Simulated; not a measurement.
Mn3Cu: single-point calculation

Mn3Cu (P4/mmm, 4 atoms in the cell), set up with DFT, PBE, plane waves, PAW, Ueff = 4 eV on Cu f.

The structure was made by a generator, so it may or may not be a known phase.

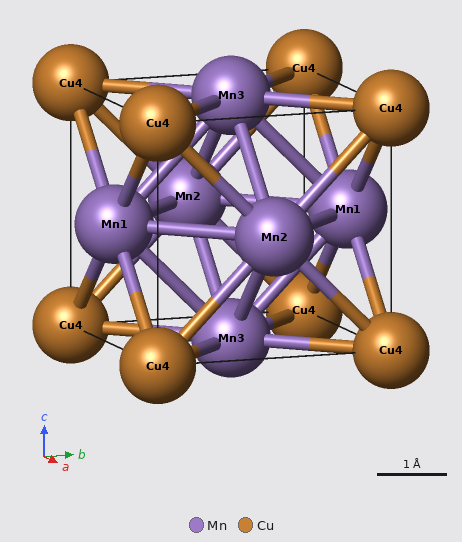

Figure 1. The structure as given in the input (ball-and-stick view of the cell of the calculation, seen slightly off an axis; atoms are numbered from 1 in the order of the input). An atom can appear more than once, as a periodic image. Near neighbours in the periodic cell (some may lie outside the picture): Mn has 4 Cu at 2.56 to 2.58 Å and 8 Mn at 2.56 to 2.58 Å; Cu has 12 Mn at 2.56 to 2.58 Å.

**Outcome**

| quantity | value |
| --- | --- |
| outcome | refused by the program |
| space group (tolerance 0.01 Å) | P4/mmm (123) |
| hardware | 1 thread of Intel Xeon (Sapphire Rapids), 128 GiB of memory available, shared host |

**What went wrong**

This input holds a deliberate fault: a U on a shell that isn't there (`hamiltonian.hubbard`). The program refused the input: “inconsistent input (hamiltonian.hubbard.sites[].l, hamiltonian.hubbard.sites[].shell): the file of Cu doesn't list 4f, and it can't be added: PBE doesn't bind the shell 4f of the free atom, whose level lies at +1.10 eV …”

**Input**
```yaml
crystal:
  lattice:
    - [3.6444438132, 0.0, 0.0]
    - [0.0, 3.6444438132, 0.0]
    - [0.0, 0.0, 3.6018266905]
  atoms:
    - { symbol: Mn, position: [0.5, 0.0, 0.5], spin: 3.19 }
    - { symbol: Mn, position: [0.0, 0.5, 0.5], spin: 3.19 }
    - { symbol: Mn, position: [0.5, 0.5, 0.0], spin: -3.2 }
    - { symbol: Cu, position: [0.0, 0.0, 0.0] }
basis:
  ecutwfc: 420
kpoints:
  mp_grid: { grid: [12, 12, 16] }
hamiltonian:
  xc: pbe
  hubbard: { sites: [{ species: Cu, l: f, u_eff: 4.0 }] }
scf:
  occupations: { method: gaussian, width: 0.1 }
  max_iter: 80
output:
  forces: true
  eigenvalues: true
  stress: true
magnetization:
  spin_polarized: true
```

Launch command:
```bash
dft run input.yaml --threads 1 --pin off --max-ram 2560MiB --backend cpu --events-out ev --progress --plain --runs-dir out
```

**Output**
```
Error: inconsistent input (hamiltonian.hubbard.sites[].l, hamiltonian.hubbard.sites[].shell): the file of Cu doesn't list 4f, and it can't be added: PBE doesn't bind the shell 4f of the free atom, whose level lies at +1.10 eV. Type an atom or ion with it (hamiltonian.pseudopotentials.projection_atoms), take another file or name another shell
```

The run behind this (4 atoms in its input) lasted 0.14 s of wall time on one thread of Intel Xeon Platinum 8488C (Sapphire Rapids). The machine was shared, and the program was a development build.
